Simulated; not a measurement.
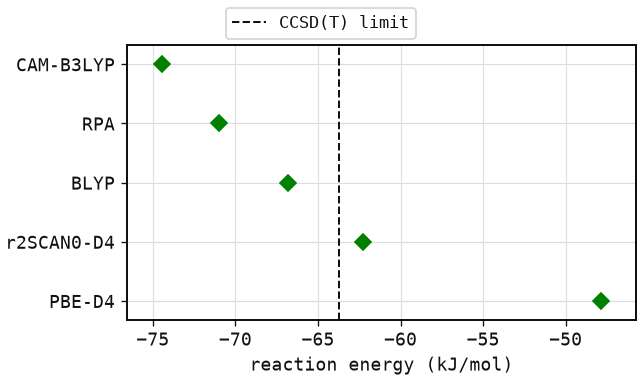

Electronic reaction energy of GaSiPH₆ (P[SiH2][GaH2]) + AlH₃O ([OH][AlH2]) → GaAlH₄O ([AlH2][O][GaH2]) + SiPH₅ ([SiH3]P) (SMILES in brackets) at several levels (functionals in def2-TZVPP unless a basis is named), isolated molecules at PBE0-D4 triple-zeta geometries, minima by their frequencies, no zero-point or thermal terms. The line is frozen-core CCSD(T) at the basis limit (MP2 extrapolated from triple and quadruple zeta, plus CCSD(T) less MP2 in a smaller set). RPA holds a correlation term that converges slowly with the basis, so part of the distance to the limit is basis error. No dispersion term is added to CAM-B3LYP and BLYP. The limit lies 5.8 kJ/mol from CCSD(T)/def2-TZVPP, so the line itself is uncertain by a part of that.

Question: Which level comes closest to the line (CCSD(T) limit), and which misses most?

Answer: Closest r2SCAN0-D4 (−62.3 kJ/mol), against −63.8 kJ/mol; farthest PBE-D4 (−47.9 kJ/mol).

Question: Give the values.

Answer:
```tsv
level	kJ/mol	less CCSD(T) limit
CAM-B3LYP	−74.5	−10.7
RPA	−71.0	−7.2
BLYP	−66.8	−3.1
r2SCAN0-D4	−62.3	1.5
PBE-D4	−47.9	15.9
CCSD(T) limit	−63.8	0.0
```

Known limits of this run: no scalar relativity up to krypton; outer-core shells are correlated without core-valence functions, which makes the correlated values less sure.
